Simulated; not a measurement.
The input:

```
crystal:
  lattice:
    - [2.2832517996, -9.3947298875, 0.0]
    - [2.2832517996, 9.3947298875, 0.0]
    - [0.0, 0.0, 2.8714507479]
  atoms:
    - { symbol: Na, position: [0.5, 0.5, 0.0] }
    - { symbol: Na, position: [0.9080128855, 0.0919871145, 0.5] }
    - { symbol: Na, position: [0.0919871145, 0.9080128855, 0.5] }
    - { symbol: Nb, position: [0.7230305136, 0.2769694864, 0.5] }
    - { symbol: Nb, position: [0.2769694864, 0.7230305136, 0.5] }
    - { symbol: O, position: [0.0, 0.0, 0.0] }
basis:
  ecutwfc: 420
kpoints:
  mp_grid: { grid: [8, 8, 14] }
  band_path:
    path:
      - [[0.0, 0.0, 0.0], [-0.5, 0.5, 0.0], [-0.26476655, 0.73523345, 0.0]]
      - [[0.26476655, 0.26476655, 0.0], [0.0, 0.0, 0.0], [0.0, 0.0, 0.5], [0.26476655, 0.26476655, 0.5]]
      - [[-0.26476655, 0.73523345, 0.5], [-0.5, 0.5, 0.5], [-0.5, 0.5, 0.0]]
      - [[0.0, 0.0, 0.0], [0.0, 0.5, 0.0], [0.0, 0.5, 0.5], [0.0, 0.0, 0.5], [-0.5, 0.5, 0.5]]
    npoints: 14
hamiltonian:
  xc: pbe
scf:
  occupations: { method: gaussian, width: 0.1 }
  n_extra_bands: 15
output:
  forces: true
  stress: true
  eigenvalues: true
  populations: true
  dos: { projected: true, de: 0.02, nscf_kmesh: { grid: [10, 10, 17] } }
  bader: true
  write_density: true
  write_potential: true
  elf: true
  volumetric_format: npy
```

Command:
```bash
dft run input.yaml --threads 1 --pin off --max-ram 2560MiB --backend cpu --events-out ev --progress --plain --runs-dir out
```

What will the band structure and density of states look like? The path is Γ–Y–C0|Σ0–Γ–Z–A0|E0–T–Y|Γ–S–R–Z–T.

A metal: bands cross the Fermi level along this path. At T the nearest levels lie 0.69 eV below and 0.27 eV above the Fermi level. The density of states at the Fermi level isn't well fixed here: it changes fast, and within 0.3 eV it runs from 3 to 7.4 per eV and cell. By projected weight, the states within 0.3 eV of the Fermi level are Nb 4d (65 %) and O 2p (20 %).

The structure is an invented one, so it need not be a known or stable phase. The electron count is odd and the run has no spin polarisation, so a magnetic state may lie lower.

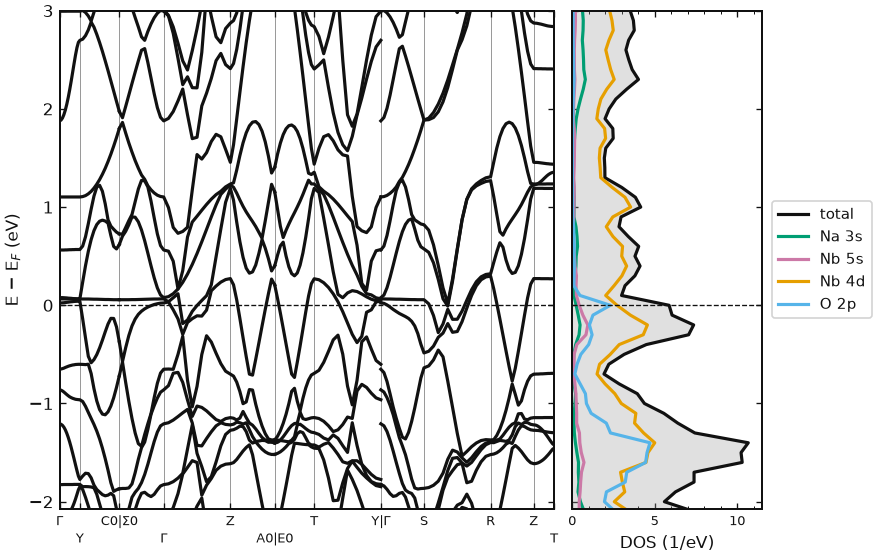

Band structure and density of states. Energies are counted from the Fermi level. The partial curves are projected on Löwdin-orthogonalised atomic shells.

The PBE single point behind this (6 atoms in its input) took 3.2 min on one thread of Intel Xeon Platinum 8259CL (Skylake/Cascade Lake), with a peak memory of 1.2 GiB. The host was shared with other jobs. The program was a development build.
